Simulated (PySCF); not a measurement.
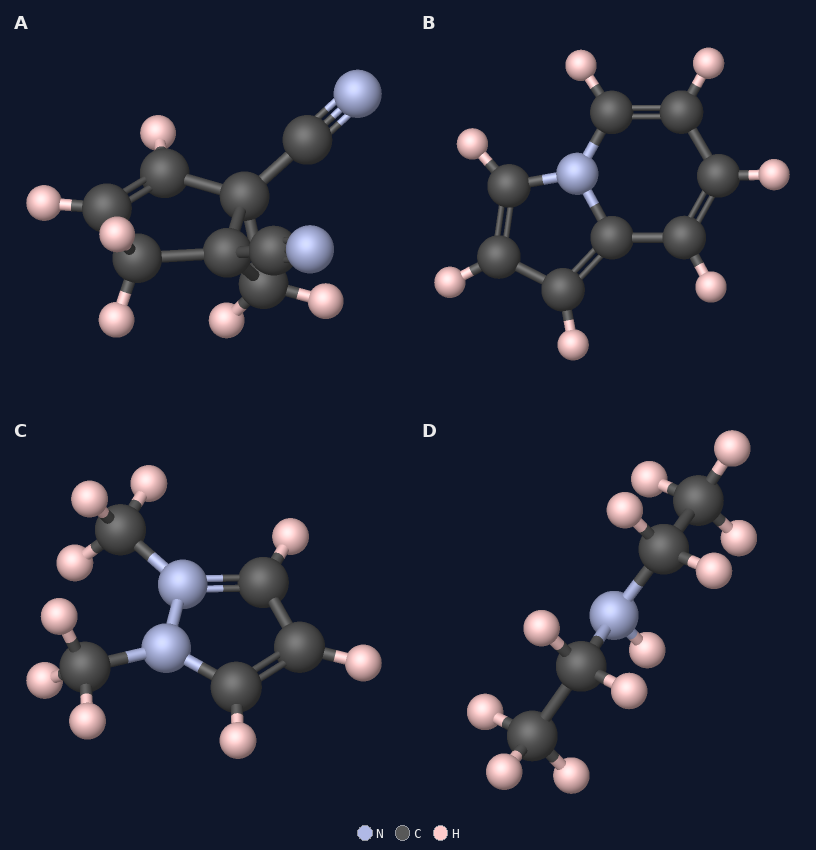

(Drawn from a calculation with PySCF.)

```xyz
16
charge 0, multiplicity 1
C     2.1598   -0.3910    0.0608
C     1.9204    1.0019   -0.0170
C     0.6493    1.4759   -0.0644
N    -0.4016    0.6157   -0.0388
C    -1.7285    0.8692   -0.0770
C    -2.4039   -0.3318   -0.0295
C    -1.4610   -1.3586    0.0408
C    -0.2073   -0.7653    0.0353
C     1.1081   -1.2585    0.0864
H     3.1759   -0.7514    0.0990
H     2.7504    1.6892   -0.0387
H     0.4113    2.5278   -0.1237
H    -2.1069    1.8709   -0.1351
H    -3.4702   -0.4482   -0.0444
H    -1.6566   -2.4110    0.0894
H     1.2532   -2.3258    0.1455
```

**Which picture belongs to the input above?**

B. The file holds C8H7N, `c1ccn2cccc2c1`.

Cost: 4 timed runs behind this (inputs of 16 atoms) took 23 to 70 s of wall time each, on one thread (processor not recorded).
